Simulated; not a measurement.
## Single-point calculation of MnI₃ (part 1 of 2)

MnI₃ (Pm-3m, 4 atoms in the cell), computed with DFT PBE+U+J, scalar-relativistic, plane waves, PAW, U = 3 eV, J = 0.9 eV on Mn atom 1 d, spin-polarised.

The structure was built on a prototype by a generator; it need not be a known phase. It belongs to a series of runs on one base structure; here: random orbitals: random, high filling. Figures and captions count atoms from 1; the log counts them from 0 in places.

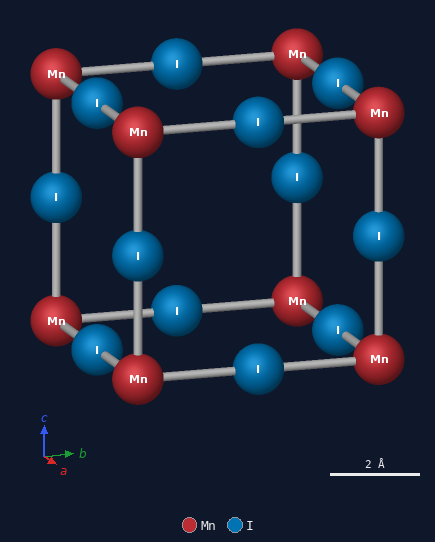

Figure 1. The structure (ball-and-stick view of the cell of the calculation, seen slightly off an axis). An atom can appear more than once, as a periodic image.

Key numbers:

```json
{"quantity": "outcome", "value": "converged"}
{"quantity": "space group (tolerance 0.01 Å)", "value": "Pm-3m (221)"}
{"quantity": "electrons treated", "value": "66"}
{"quantity": "free energy", "value": "−26437.5409 eV"}
{"quantity": "Fermi energy", "value": "2.690 eV"}
{"quantity": "gap on the k-point mesh", "value": "none (metallic)"}
{"quantity": "net moment of the cell", "value": "4.38 μB"}
{"quantity": "integrated absolute moment", "value": "4.96 μB"}
{"quantity": "pressure", "value": "−0.37 GPa"}
{"quantity": "largest force (length of the vector)", "value": "under 0.001 eV/Å"}
{"quantity": "hardware", "value": "2 threads of Arm Neoverse N1, 16 GiB of memory available, shared host"}
{"quantity": "wall time", "value": "99 s (CPU time 3.2 min)"}
{"quantity": "peak memory", "value": "0.82 GiB"}
```

Remarks:

The program warns: the typed occupations were not kept; the occupation matrices lower the symmetry; the exchange-correlation potential is rough where the density is thin.

The input:
```yaml
crystal:
  lattice:
    - [5.72768322, 0.0, 0.0]
    - [0.0, 5.72768322, 0.0]
    - [0.0, 0.0, 5.72768322]
  atoms:
    - { symbol: Mn, position: [0.0, 0.0, 0.0], spin: 4.0 }
    - { symbol: I, position: [0.5, 0.0, 0.0] }
    - { symbol: I, position: [0.0, 0.0, 0.5] }
    - { symbol: I, position: [0.0, 0.5, 0.0] }
basis:
  ecutwfc: 420
  ecutrho_ratio: 4
kpoints:
  mp_grid: { grid: [4, 4, 4] }
hamiltonian:
  xc: pbe
  hubbard:
    sites:
      - { site: 0, l: d, u: 3.0, j: 0.9, starting_ns: [{ spin: up, occupation_matrix: s0up }, { spin: down, occupation_matrix: s0down }] }
    occupation_matrices:
      s0up:
        matrix:
          - [0.90595, -0.03449, 0.02956, 0.17492, -0.15521]
          - [-0.03449, 0.95143, 0.01592, 0.09419, -0.08357]
          - [0.02956, 0.01592, 0.95636, -0.08073, 0.07163]
          - [0.17492, 0.09419, -0.08073, 0.49235, 0.42383]
          - [-0.15521, -0.08357, 0.07163, 0.42383, 0.59392]
      s0down:
        matrix:
          - [0.02, 0.0, 0.0, 0.0, 0.0]
          - [0.0, 0.02, 0.0, 0.0, 0.0]
          - [0.0, 0.0, 0.02, 0.0, 0.0]
          - [0.0, 0.0, 0.0, 0.02, 0.0]
          - [0.0, 0.0, 0.0, 0.0, 0.02]
    ns_hold: { iters: 12 }
scf:
  occupations: { method: gaussian, width: 0.05 }
  lower_state_search: "off"
  max_iter: 150
output:
  forces: true
  stress: true
  eigenvalues: true
  populations: true
  hubbard: { sites: [{ site: 0, l: d }] }
  write_density: true
  write_potential: true
  elf: true
  volumetric_format: npy
magnetization:
  spin_polarized: true
```

Launch command:
```bash
dft run input.yaml --threads 2 --pin off --max-ram 3072MiB --backend cpu --events-out ev --progress --plain --runs-dir out
```

Output:
```
Warning: crystal.symmetry: narrowed to the stabiliser of the occupation matrices — unitary ops 48 → 2; lowered by the specified shell (site 0, l: d); largest admitted image defect 4.4e-16, smallest excluded 1.9e-1 — at a splitting's scale: the group the occupation matrices' own texture admits
Mn: projections on atomic orbitals take those of the free atom [Ne] 3s2 3p6 3d5 4s2, of charge +0.00 (hamiltonian.pseudopotentials.projection_atoms); the dataset's partial waves leave at most 9.0e-7 of an orbital's norm unspanned inside its sphere
I: projections on atomic orbitals take those of the free atom [Kr] 4d10 5s2 5p5, of charge +0.00 (hamiltonian.pseudopotentials.projection_atoms); the dataset's partial waves leave at most 9.4e-6 of an orbital's norm unspanned inside its sphere
Engine: dft, aarch64-unknown-linux-gnu
Pseudopotentials: kind: paw
Pseudopotential: Mn, paw, valence charge 15, recommended cutoff 420 eV (normal), Mn.paw
Pseudopotential: I, paw, valence charge 17, recommended cutoff 420 eV (normal), I.paw
Functional definition: PBE
  parameter kappa = 0.804
  parameter beta = 0.06672455060314922
  exchange = pbe_x(kappa = kappa, mu = beta*pi^2/3)
  correlation = pbe_c(beta = beta)
Crystal: 4 atoms, lattice volume = 187.904 Å³
Basis set: ecut = 420 eV, 3743 PW (Γ), exchange–correlation on 80×80×80 points (8 copies of the dense FFT grid, shifted against one another)
Bands: 42, of which v1, the nominal top of the filled ones, is band 33 counted from 1 (32 counted from 0)
Symmetry: 2 space group operations
k-points: 36 of 64
Non-local potential: Mn, projectors of the file, l = 0: 3, l = 1: 2, l = 2: 3, l = 3: 1
Non-local potential: I, projectors of the file, l = 0: 2, l = 1: 2, l = 2: 2, l = 3: 2
PAW form: soft (Blöchl's): semilocal exchange-correlation on the pseudo side does not see the compensation charge
PAW one-centre angular grid: Mn, 590 points (default); XC on 64 Gauss nodes
PAW one-centre angular grid: I, 590 points (default); XC on 64 Gauss nodes
Initial density: superposition of atomic densities (chi_scale 0.1, normalization cell, long waves kept (reshape's long-wave potential 0.02 eV rms))
Starting moments: Σ|m| = 4 μB on 1 of 4 sites
Initial wavefunctions: pseudopotential atomic-orbital guess
Functional: x = pbe(κ = 0.804, μ = 0.2195149727645171), c = pbe(β = 0.06672455060314922)
```
